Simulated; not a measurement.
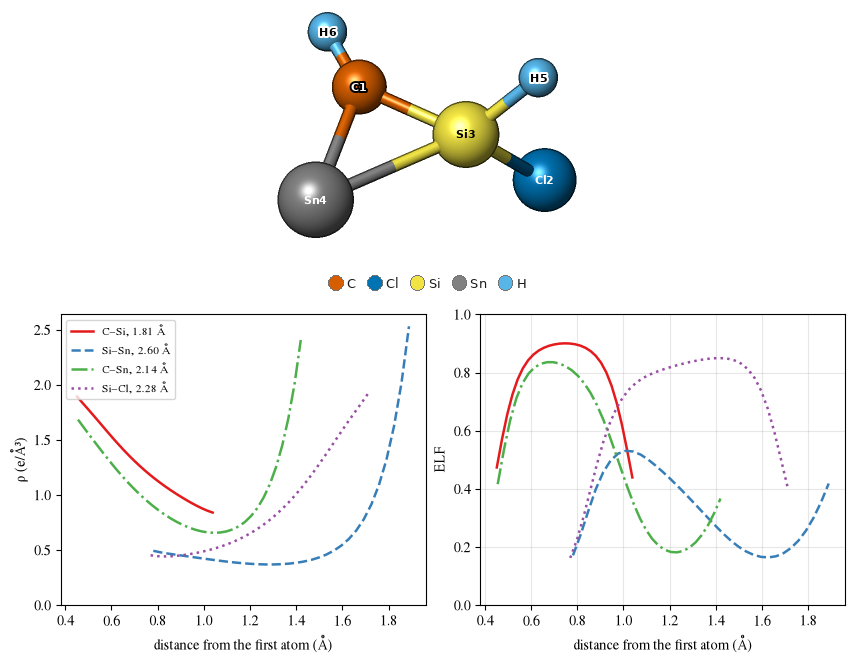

The picture shows: CH₂ClSiSn (charge −1). Electron density and electron localisation function along straight lines between neighbouring atoms. The curves leave out the atomic cores. The structure is drawn too.

Geometry: BLYP-D3(BJ)/def2-SVPD; core potentials replace the inner electrons of Sn.

The calculation used an electronic-structure code, isolated molecule in a Gaussian basis; Kohn-Sham density functional theory, functional PBE0.

```xyz
6

C    -0.8094   -0.6835   -0.3011
Cl    0.2027    2.2530    1.2697
Si    0.6255    0.2322    0.3020
Sn    0.1576   -0.3715   -2.1881
H     1.4444   -0.3254    1.4542
H    -1.7501   -1.1464    0.0393
```

Question: Compare the contacts.

Answer: C–Si (1.81 Å): the density is about 0.98 e/Å³ at the midpoint; the ELF peaks at about 0.90 between the atoms; localised, covalent bonding.
Si–Sn (2.60 Å): ρ at the midpoint is about 0.37 e/Å³; the ELF peaks at about 0.55 in the valence shell of Si, 1.0 Å from its nucleus, and drops to about 0.15 between the two atoms.
C–Sn (2.14 Å): ρ is about 0.66 e/Å³ halfway; the ELF peaks at about 0.85 in the valence shell of C, 0.7 Å from its nucleus, and drops to about 0.20 between the two atoms.
Si–Cl (2.28 Å): ρ is about 0.59 e/Å³ halfway, with its minimum of 0.44 e/Å³ about 0.8 Å from Si; the ELF peaks at about 0.85 between the atoms; a polar covalent bond.

Timing: the run behind this (6 atoms in its input) took 6.6 s of wall time on 2 threads of Arm Neoverse V2. Command: `dft run input.yaml --threads 2 --pin off --max-ram 4350MiB --events-out events.jsonl --progress --plain --runs-dir runs`. The host was shared with other jobs. The program was a development build.
